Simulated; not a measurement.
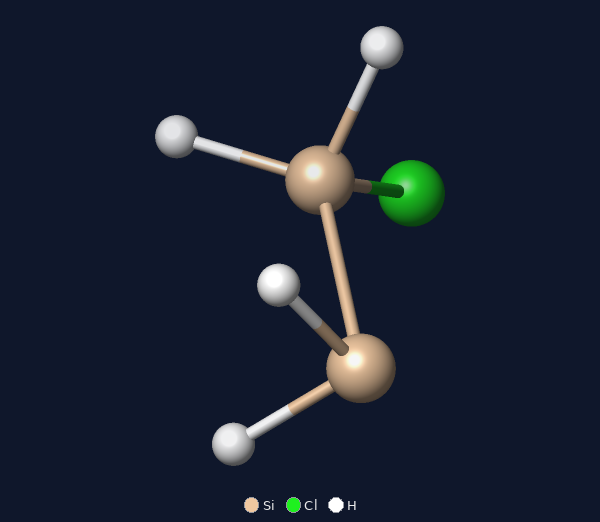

The species has charge −1 and is a spin singlet. The geometry was computed by an optimisation with PBE0-D4/def2-TZVPD. No frequency run is at hand to confirm it as a minimum. Properties computed with RKS PBE0-D4/def2-TZVPPD.

Predict the main results.

The species is ClH4Si2(-) (`[SiH2-][SiH2]Cl`).
- HOMO energy (Kohn–Sham orbital): −1.10 eV
- dispersion correction: −17.5 kJ/mol

Time and hardware: the PBE0-D4/def2-TZVPPD run behind this (7 atoms in its input) took 4.4 s on 2 threads of Arm Neoverse V1. The host was shared with other jobs. The program was a development build.
